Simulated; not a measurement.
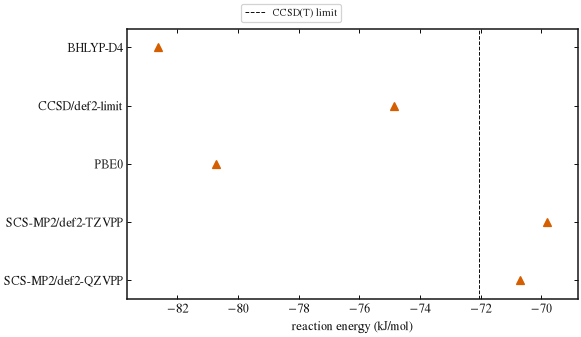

Electronic reaction energy of SnNH₃S ([NH2][Sn][SH]) [singlet] + C₃H₇Cl (CCCCl) → SnHSCl ([SH][Sn][Cl]) [singlet] + C₃H₉N (CCCN) (SMILES in brackets) at several levels (functionals in def2-TZVPP unless a basis is named), isolated molecules at PBE0-D4 triple-zeta geometries, minima by their frequencies, no zero-point or thermal terms. The line is frozen-core CCSD(T) at the basis limit (MP2 extrapolated from triple and quadruple zeta, plus CCSD(T) less MP2 in a smaller set). No dispersion term is added to PBE0. The distance of SCS-MP2/def2-TZVPP and SCS-MP2/def2-QZVPP to the limit includes basis error. Core potentials past Kr.

**What do zero-point energy and temperature add?**

Zero-point change 5.7 kJ/mol; at 298.15 K and 1 bar the CCSD(T) limit plus thermal terms gives an enthalpy of reaction of −66.8 and a free energy of −66.2 kJ/mol (harmonic PBE0-D4 modes, ideal gas).

**Give the values.**

```
             level  kJ/mol  less CCSD(T) limit
          BHLYP-D4   −82.6               −10.6
   CCSD/def2-limit   −74.9                −2.8
              PBE0   −80.7                −8.7
SCS-MP2/def2-TZVPP   −69.8                 2.2
SCS-MP2/def2-QZVPP   −70.7                 1.4
     CCSD(T) limit   −72.1                 0.0
```

Caveats: outer-core shells are correlated without core-valence functions, which makes the correlated values less sure; spin-orbit coupling is left out, and with Sn it can shift these values; one conformer of each flexible molecule.
